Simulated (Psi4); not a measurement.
**GeNH4Cl (charge +1): single-point calculation**

System: GeNH4Cl, charge +1, multiplicity 2.
Method: OMP2/cc-pVDZ, UHF (Psi4 1.11).

The run did not end well. The geometry is that of the parent species in another charge or spin state. The geometry comes from this level: PBE0-D4/def2-TZVP.

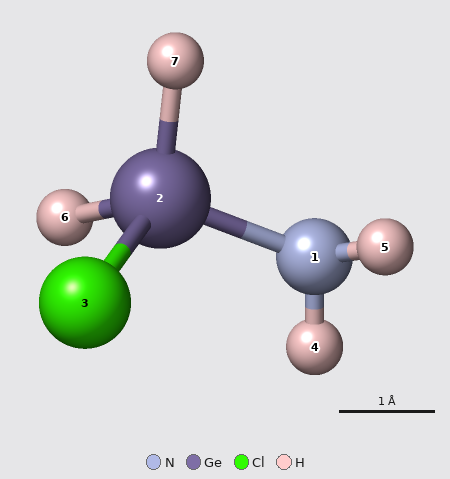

The structure (ball-and-stick view, seen at a tilt; atoms are numbered from 1 in the order of the input). Sticks mark near contacts.

Input file (run.py)
```python
import psi4

psi4.set_memory('1600 MB')
psi4.set_num_threads(1)
psi4.core.set_output_file('psi4.out', False)

geom = psi4.geometry("""
1 2
N
Ge 1 1.817825
Cl 2 2.17566 1 112.79902
H 1 1.01041 2 114.97642 3 63.95289
H 1 1.010337 4 109.06445 2 130.83004
H 2 1.529861 1 108.67206 5 179.00947
H 2 1.529784 6 115.10104 1 122.11281
symmetry c1
no_reorient
no_com
""")

options = {'basis': 'cc-pVDZ', 'reference': 'uhf', 'puream': True, 'e_convergence': 1e-09, 'd_convergence': 1e-08, 'scf_type': 'pk', 'num_frozen_docc': 15, 'maxiter': 100}
psi4.set_options(options)

e = psi4.energy('omp2')
print('E =', round(e, 9))
```

Machine: 1 thread of Intel Xeon (Sapphire Rapids), 32 GiB of memory available, shared host.

Run as:
```bash
python run.py
```

The program's output
```
=> Loading Basis Set <=

    Name: CC-PVDZ
    Role: ORBITAL
    Keyword: BASIS

         ---------------------------------------------------------
                                   SCF
                              UHF Reference
                        1 Threads,   1525 MiB Core
         ---------------------------------------------------------

  ==> Geometry <==

    Molecular point group: c1
    Full point group: C1

    Geometry (in Angstrom), charge = 1, multiplicity = 2:

       Center              X                  Y                   Z               Mass
    ------------   -----------------  -----------------  -----------------  -----------------
         N            0.000001144272     0.548508070156    -1.821679986147    14.003074004430
         GE           0.000001144272     0.548508070156    -0.003854986147    73.921177761000
         CL           0.000001144272    -1.457167134546     0.839212869273    34.968852682000
         H           -0.822890190443     0.146319259607    -2.248320795283     1.007825032230
         H            0.822891022474     0.146469712152    -2.248292527707     1.007825032230
         H           -1.291033655974     1.207152818668     0.485931619562     1.007825032230
         H            1.290893292626     1.207176129811     0.486035751840     1.007825032230

  Running in c1 symmetry.

  Rotational constants: A =      0.42143  B =      0.10883  C =      0.09090 [cm^-1]
  Rotational constants: A =  12634.18843  B =   3262.72443  C =   2725.18798 [MHz]
  Nuclear repulsion =  274.823488918745738

  Charge       = 1
  Multiplicity = 2
  Electrons    = 59
  Nalpha       = 30
  Nbeta        = 29

  ==> Algorithm <==

  SCF Algorithm Type is PK.
  DIIS enabled.
  MOM disabled.
  Fractional occupation disabled.
  Guess Type is SAD.
  Energy threshold   = 1.00e-09
  Density threshold  = 1.00e-08
  Integral threshold = 1.00e-12

  ==> Primary Basis <==

  Basis Set: CC-PVDZ
    Blend: CC-PVDZ
    Number of shells: 37
    Number of basis functions: 79
    Number of Cartesian functions: 83
    Spherical Harmonics?: true
    Max angular momentum: 2

  ==> Integral Setup <==

  Using in-core PK algorithm.
   Calculation information:
      Number of atoms:                   7
      Number of AO shells:              37
      Number of primitives:            182
      Number of atomic orbitals:        83
      Number of basis functions:        79

      Integral cutoff                 1.00e-12
      Number of threads:                 1

  Performing in-core PK
  Using 9988760 doubles for integral storage.
  We computed 244320 shell quartets total.
  Whereas there are 247456 unique shell quartets.

  ==> DiskJK: Disk-Based J/K Matrices <==

    J tasked:                  Yes
    K tasked:                  Yes
    wK tasked:                  No
    Memory [MiB]:             1144
    Schwarz Cutoff:          1E-12

  Minimum eigenvalue in the overlap matrix is 1.3968224558E-02.
  Reciprocal condition number of the overlap matrix is 3.1402076618E-03.
    Using symmetric orthogonalization.

  ==> Pre-Iterations <==

  SCF Guess: Superposition of Atomic Densities via on-the-fly atomic UHF (no occupation information).

   -------------------------
    Irrep   Nso     Nmo
   -------------------------
     A         79      79
   -------------------------
    Total      79      79
   -------------------------

  ==> Iterations <==

                        Total Energy        Delta E     RMS |[F,P]|

   @UHF iter SAD: -2587.20900801705147   -2.58721e+03   0.00000e+00
   @UHF iter   1: -2590.78083316214770   -3.57183e+00   1.35303e-02 DIIS/ADIIS
   @UHF iter   2: -2591.27394856391265   -4.93115e-01   4.61591e-03 DIIS/ADIIS
   @UHF iter   3: -2591.33153263113172   -5.75841e-02   7.99023e-04 DIIS/ADIIS
   @UHF iter   4: -2591.33921229793759   -7.67967e-03   4.13092e-04 DIIS/ADIIS
   @UHF iter   5: -2591.34230612738475   -3.09383e-03   2.18790e-04 DIIS/ADIIS
   @UHF iter   6: -2591.34354223010587   -1.23610e-03   1.30000e-04 DIIS/ADIIS
   @UHF iter   7: -2591.34395131959445   -4.09089e-04   7.14562e-05 DIIS
   @UHF iter   8: -2591.34408462312012   -1.33304e-04   3.67024e-05 DIIS
   @UHF iter   9: -2591.34411677440448   -3.21513e-05   1.66293e-05 DIIS
   @UHF iter  10: -2591.34412332965940   -6.55525e-06   8.31412e-06 DIIS
   @UHF iter  11: -2591.34412506252374   -1.73286e-06   3.50017e-06 DIIS
   @UHF iter  12: -2591.34412535483034   -2.92307e-07   1.54177e-06 DIIS
   @UHF iter  13: -2591.34412540589665   -5.10663e-08   6.58317e-07 DIIS
   @UHF iter  14: -2591.34412541345091   -7.55426e-09   2.62936e-07 DIIS
   @UHF iter  15: -2591.34412541462598   -1.17507e-09   1.24856e-07 DIIS
   @UHF iter  16: -2591.34412541493884   -3.12866e-10   5.81526e-08 DIIS
   @UHF iter  17: -2591.34412541501024   -7.13953e-11   1.63405e-08 DIIS
   @UHF iter  18: -2591.34412541501888   -8.64020e-12   5.71779e-09 DIIS
  Energy and wave function converged.

  ==> Post-Iterations <==

   @Spin Contamination Metric:   1.254668138E-02
   @S^2 Expected:                7.500000000E-01
   @S^2 Observed:                7.625466814E-01
   @S   Expected:                5.000000000E-01
   @S   Observed:                5.000000000E-01

    Orbital Energies [Eh]
    ---------------------

    Alpha Occupied:

       1A   -405.554307     2A   -105.010110     3A    -52.455991
       4A    -46.545210     5A    -46.544941     6A    -46.543981
       7A    -15.968705     8A    -10.736205     9A     -8.204928
      10A     -8.200252    11A     -8.199809    12A     -7.477423
      13A     -5.454930    14A     -5.452063    15A     -5.449056
      16A     -1.928303    17A     -1.922817    18A     -1.917313
      19A     -1.914631    20A     -1.914315    21A     -1.548699
      22A     -1.267931    23A     -1.025594    24A     -1.014856
      25A     -0.915476    26A     -0.825450    27A     -0.711456
      28A     -0.689461    29A     -0.641394    30A     -0.625251

    Alpha Virtual:

      31A     -0.088404    32A     -0.057922    33A     -0.005323
      34A     -0.001624    35A      0.006724    36A      0.014607
      37A      0.207749    38A      0.221234    39A      0.238713
      40A      0.270398    41A      0.284826    42A      0.337329
      43A      0.408405    44A      0.424843    45A      0.462166
      46A      0.531128    47A      0.579582    48A      0.612731
      49A      0.649562    50A      0.653458    51A      0.729018
      52A      0.737363    53A      0.779861    54A      0.801875
      55A      0.823903    56A      0.865448    57A      0.896465
      58A      0.896694    59A      0.912146    60A      0.950828
      61A      1.099512    62A      1.101289    63A      1.338167
      64A      1.371824    65A      1.418253    66A      1.513571
      67A      1.514025    68A      1.627680    69A      1.658240
      70A      1.720571    71A      1.856455    72A      1.928393
      73A      1.952641    74A      2.038802    75A      2.204172
      76A      2.213707    77A      2.386704    78A      2.740846
      79A      2.943587

    Beta Occupied:

       1A   -405.554517     2A   -105.008942     3A    -52.456017
       4A    -46.545254     5A    -46.545079     6A    -46.544015
       7A    -15.933920     8A    -10.735044     9A     -8.200897
      10A     -8.199134    11A     -8.198614    12A     -7.477736
      13A     -5.455167    14A     -5.452606    15A     -5.449026
      16A     -1.927694    17A     -1.921770    18A     -1.917408
      19A     -1.914844    20A     -1.914347    21A     -1.431743
      22A     -1.257444    23A     -0.997698    24A     -0.995410
      25A     -0.812289    26A     -0.712063    27A     -0.683952
      28A     -0.637120    29A     -0.623682

    Beta Virtual:

      30A     -0.257370    31A     -0.073137    32A     -0.028236
      33A     -0.002189    34A      0.005957    35A      0.013327
      36A      0.015543    37A      0.207969    38A      0.221254
      39A      0.240000    40A      0.280148    41A      0.283699
      42A      0.352760    43A      0.411727    44A      0.424509
      45A      0.475210    46A      0.550122    47A      0.596802
      48A      0.631036    49A      0.651830    50A      0.692884
      51A      0.747785    52A      0.763311    53A      0.802791
      54A      0.833990    55A      0.847758    56A      0.876816
      57A      0.900760    58A      0.905416    59A      0.915992
      60A      0.965616    61A      1.124587    62A      1.140333
      63A      1.346494    64A      1.394047    65A      1.418251
      66A      1.512438    67A      1.517688    68A      1.631919
      69A      1.660967    70A      1.734408    71A      1.871397
      72A      1.964529    73A      1.978568    74A      2.043458
      75A      2.262757    76A      2.279293    77A      2.412448
      78A      2.764502    79A      2.963266

    Final Occupation by Irrep:
              A
    DOCC [    29 ]
    SOCC [     1 ]
    NA   [    30 ]
    NB   [    29 ]

  @UHF Final Energy: -2591.34412541501888

   => Energetics <=

    Nuclear Repulsion Energy =            274.8234889187457384
    One-Electron Energy =               -4140.1709364254238608
    Two-Electron Energy =                1274.0033220916595837
    Total Energy =                      -2591.3441254150184250

  UHF NO Occupations:
  HONO-2 :   28  A 1.9980208
  HONO-1 :   29  A 1.9974606
  HONO-0 :   30  A 1.0000000
  LUNO+0 :   31  A 0.0025394
  LUNO+1 :   32  A 0.0019792
  LUNO+2 :   33  A 0.0008631
  LUNO+3 :   34  A 0.0008493

Computation Completed

Properties will be evaluated at   0.000000,   0.000000,   0.000000 [a0]

Properties computed using the SCF density matrix

 Multipole Moments:

 ------------------------------------------------------------------------------------
     Multipole            Electronic (a.u.)      Nuclear  (a.u.)        Total (a.u.)
 ------------------------------------------------------------------------------------

 L = 1.  Multiply by 2.5417464519 to convert [e a0] to [Debye]
 Dipole X            :          0.0001906           -0.0001426            0.0000480
 Dipole Y            :          2.3367290           -1.2716130            1.0651160
 Dipole Z            :          1.3046895           -4.0310629           -2.7263734
 Magnitude           :                                                    2.9270435

 ------------------------------------------------------------------------------------

	total time  =         19 seconds =       0.32 minutes
  Constructing Basis Sets for DFOCC...

   => Loading Basis Set <=

    Name: (CC-PVDZ AUX)
    Role: JKFIT
    Keyword: DF_BASIS_SCF

   => Loading Basis Set <=

    Name: (CC-PVDZ AUX)
    Role: RIFIT
    Keyword: DF_BASIS_CC

  Module DFOCC Options:
  ----------------------------------------------------------------------------
  ACTIVE                        => (empty)
  BASIS_RELATIVISTIC            => (empty)
  BENCH                         => (empty)
  CC_DIIS_MAX_VECS              => (empty)
  CC_DIIS_MIN_VECS              => (empty)
  CC_LAMBDA                     => (empty)
  CC_MAXITER                    => (empty)
  CC_TYPE                       => (empty)
  CHOLESKY                      => FALSE           !
  CHOLESKY_TOLERANCE            => (empty)
  CI_TYPE                       => (empty)
  COMPUT_S2                     => (empty)
  CUBEPROP_BASIS_FUNCTIONS      => (empty)
  CUBEPROP_FILEPATH             => (empty)
  CUBEPROP_ISOCONTOUR_THRESHOLD => (empty)
  CUBEPROP_ORBITALS             => (empty)
  CUBEPROP_TASKS                => (empty)
  CUBIC_BASIS_TOLERANCE         => (empty)
  CUBIC_BLOCK_MAX_POINTS        => (empty)
  CUBIC_GRID_OVERAGE            => (empty)
  CUBIC_GRID_SPACING            => (empty)
  CUTOFF                        => (empty)
  DDX                           => (empty)
  DEBUG                         => (empty)
  DERTYPE                       => (empty)
  DF_BASIS_CC                   => (empty)
  DIE_IF_NOT_CONVERGED          => (empty)
  DKH_ORDER                     => (empty)
  DOCC                          => (empty)
  DO_DIIS                       => (empty)
  DO_LEVEL_SHIFT                => (empty)
  DO_SCS                        => FALSE           !
  DO_SOS                        => FALSE           !
  E3_SCALE                      => (empty)
  EKT_IP                        => (empty)
  EXTERNAL_POTENTIAL_SYMMETRY   => (empty)
  E_CONVERGENCE                 => 1e-09           !
  FREEZE_CORE                   => (empty)
  FREEZE_CORE_POLICY            => (empty)
  FROZEN_DOCC                   => (empty)
  FROZEN_UOCC                   => (empty)
  HESS_TYPE                     => (empty)
  INTEGRAL_CUTOFF               => (empty)
  INTEGRAL_PACKAGE              => (empty)
  LEVEL_SHIFT                   => (empty)
  LINEQ_SOLVER                  => (empty)
  LITERAL_CFOUR                 => (empty)
  LS_THC_BASIS_TOLERANCE        => (empty)
  LS_THC_DF                     => (empty)
  LS_THC_PRUNING_SCHEME         => (empty)
  LS_THC_RADIAL_POINTS          => (empty)
  LS_THC_SPHERICAL_POINTS       => (empty)
  LS_THC_S_EPSILON              => (empty)
  LS_THC_WEIGHTS_TOLERANCE      => (empty)
  MAT_NUM_COLUMN_PRINT          => (empty)
  MAX_MOGRAD_CONVERGENCE        => (empty)
  MAX_RADIAL_MOMENT             => (empty)
  MBIS_D_CONVERGENCE            => (empty)
  MBIS_MAXITER                  => (empty)
  MBIS_PRUNING_SCHEME           => (empty)
  MBIS_RADIAL_POINTS            => (empty)
  MBIS_SPHERICAL_POINTS         => (empty)
  MOLDEN_WITH_VIRTUAL           => (empty)
  MOLDEN_WRITE                  => (empty)
  MO_DIIS_NUM_VECS              => (empty)
  MO_MAXITER                    => (empty)
  MO_STEP_MAX                   => (empty)
  MP2_AMP_TYPE                  => (empty)
  MP2_OS_SCALE                  => (empty)
  MP2_SOS_SCALE                 => (empty)
  MP2_SOS_SCALE2                => (empty)
  MP2_SS_SCALE                  => (empty)
  MP2_TYPE                      => (empty)
  MP_TYPE                       => (empty)
  NAT_ORBS                      => FALSE           !
  NUM_FROZEN_DOCC               => 15              !
  NUM_FROZEN_UOCC               => (empty)
  NUM_GPUS                      => (empty)
  OCC_ORBS_PRINT                => (empty)
  OEPROP                        => (empty)
  OO_SCALE                      => (empty)
  OPT_METHOD                    => (empty)
  ORBITAL_OPTIMIZER_PACKAGE     => (empty)
  ORB_OPT                       => TRUE            !
  ORB_RESP_SOLVER               => (empty)
  ORTH_TYPE                     => (empty)
  PARENT_SYMMETRY               => (empty)
  PCG_BETA_TYPE                 => (empty)
  PCG_CONVERGENCE               => (empty)
  PCG_MAXITER                   => (empty)
  PCM                           => (empty)
  PE                            => (empty)
  PPL_TYPE                      => (empty)
  PRINT                         => (empty)
  PRINT_NOONS                   => (empty)
  PROPERTIES                    => (empty)
  PROPERTIES_ORIGIN             => (empty)
  PUREAM                        => TRUE            !
  QCHF                          => (empty)
  QC_MODULE                     => (empty)
  RAS1                          => (empty)
  RAS2                          => (empty)
  RAS3                          => (empty)
  RAS4                          => (empty)
  READ_SCF_3INDEX               => (empty)
  REGULARIZATION                => (empty)
  REG_PARAM                     => (empty)
  RELATIVISTIC                  => (empty)
  REMP_A                        => (empty)
  RESTRICTED_DOCC               => (empty)
  RESTRICTED_UOCC               => (empty)
  RMS_MOGRAD_CONVERGENCE        => (empty)
  R_CONVERGENCE                 => (empty)
  SCF_TYPE                      => PK              !
  SCREENING                     => (empty)
  SCS_TYPE                      => (empty)
  SOCC                          => (empty)
  SOS_TYPE                      => (empty)
  TRIPLES_IABC_TYPE             => (empty)
  WFN                           => (empty)
  WFN_TYPE                      => DF-OMP2         !
  WRITER_FILE_LABEL             => (empty)
  ZORA_BASIS_TOLERANCE          => (empty)
  ZORA_NR_DEBUG                 => (empty)
  ZORA_PRUNING_SCHEME           => (empty)
  ZORA_RADIAL_POINTS            => (empty)
  ZORA_SPHERICAL_POINTS         => (empty)

	Warning: cc_lambda option is changed to TRUE
	For this residual convergence, default PCG convergence is:     1.00e-07
	For this energy convergence, default RMS orbital gradient is:     3.16e-07
	For this energy convergence, default MAX orbital gradient is:     2.00e-06

 ==============================================================================
 ==============================================================================
 ==============================================================================

                      DF-OMP2 (DF-OO-MP2)

 ==============================================================================
 ==============================================================================
 ==============================================================================

	MO Hessian type is changed to 'APPROX_DIAG'
	MO spaces...

	 FC   AOCC   BOCC  AVIR   BVIR   FV
	------------------------------------------
	 15    15    14    49     50     0
	Number of basis functions in the DF-HF basis: 445
	Number of basis functions in the DF-CC basis: 302

	Minimum required memory for amplitudes:     12.36 MB

	Computing DF-MP2 energy using SCF MOs (Canonical DF-MP2)...
	=======================================================================
	Nuclear Repulsion Energy (a.u.)    :   274.82348891874580
	DF-HF Energy (a.u.)                : -2591.34412541501888
	REF Energy (a.u.)                  : -2591.34412541501888
	Alpha-Alpha Contribution (a.u.)    :    -0.05202041958624
	Alpha-Beta Contribution (a.u.)     :    -0.28914948230951
	Beta-Beta Contribution (a.u.)      :    -0.04053806810480
	Scaled_SS Correlation Energy (a.u.):    -0.03085282923035
	Scaled_OS Correlation Energy (a.u.):    -0.34697937877141
	DF-SCS-MP2 Total Energy (a.u.)     : -2591.72195762302044
	DF-SOS-MP2 Total Energy (a.u.)     : -2591.72001974202112
	DF-SCS(N)-MP2 Total Energy (a.u.)  : -2591.50702835335505
	DF-MP2 Correlation Energy (a.u.)   :    -0.38170797000055
	DF-MP2 Total Energy (a.u.)         : -2591.72583338501954
	=======================================================================

	Number of alpha independent-pairs:1695
	Number of beta independent-pairs :1660

 ==============================================================================
 ================ Performing DF-OMP2 iterations... ============================
 ==============================================================================
	            Minimizing DF-MP2-L Functional
	            ------------------------------
 Iter       E_total           DE           RMS MO Grad      MAX MO Grad      RMS T2
 ----    ---------------    ----------     -----------      -----------     ----------
	successfully fired up coupled DIIS...
   1     -2591.2014658231      5.24e-01       1.33e-03         2.57e-02        1.99e-05
   2     -2591.2029205583     -1.45e-03       7.97e-04         2.08e-02        1.31e-05
   3     -2591.2037163230     -7.96e-04       6.03e-04         1.68e-02        1.23e-05
   4     -2591.2044180196     -7.02e-04       4.56e-04         1.20e-02        1.49e-05
   5     -2591.2049800468     -5.62e-04       3.34e-04         1.02e-02        1.59e-05
   6     -2591.2055037290     -5.24e-04       2.12e-04         7.64e-03        2.08e-05
   7     -2591.2054816722      2.21e-05       2.20e-04         7.86e-03        9.08e-07
   8     -2591.2057173996     -2.36e-04       1.60e-04         5.69e-03        1.51e-05
   9     -2591.2057872886     -6.99e-05       1.45e-04         5.19e-03        5.99e-06
  10     -2591.2058483351     -6.10e-05       1.26e-04         4.37e-03        5.76e-06
[... 80 lines of further cycles ...]
  91     -2591.2061409466     -2.55e-09       3.25e-07         5.80e-06        5.41e-09
  92     -2591.2061409471     -4.88e-10       3.17e-07         5.98e-06        2.32e-09
  93     -2591.2061409509     -3.75e-09       2.98e-07         4.87e-06        1.03e-08
  94     -2591.2061409520     -1.16e-09       2.77e-07         5.16e-06        4.42e-09
  95     -2591.2061409543     -2.23e-09       2.59e-07         4.65e-06        5.23e-09
  96     -2591.2061409553     -1.04e-09       2.48e-07         4.73e-06        3.63e-09
  97     -2591.2061409567     -1.40e-09       2.33e-07         4.70e-06        5.52e-09
  98     -2591.2061409566      9.87e-11       2.33e-07         4.74e-06        3.59e-10
  99     -2591.2061409574     -7.75e-10       2.21e-07         4.57e-06        2.71e-09
 100     -2591.2061409574     -4.09e-12       2.08e-07         4.64e-06        2.36e-09

 ======================== DF-OMP2 IS NOT CONVERGED IN 100 ITERATIONS ==========
```

Standard output
```
RuntimeError:
Fatal Error: DF-OCC iterations did not converge
```

Outcome

```csv
quantity,value
outcome,not converged
wall time,2.3 min
peak memory,0.46 GiB
```

What went wrong

The run did not converge: “Fatal Error: DF-OCC iterations did not converge” Its last values are not results.
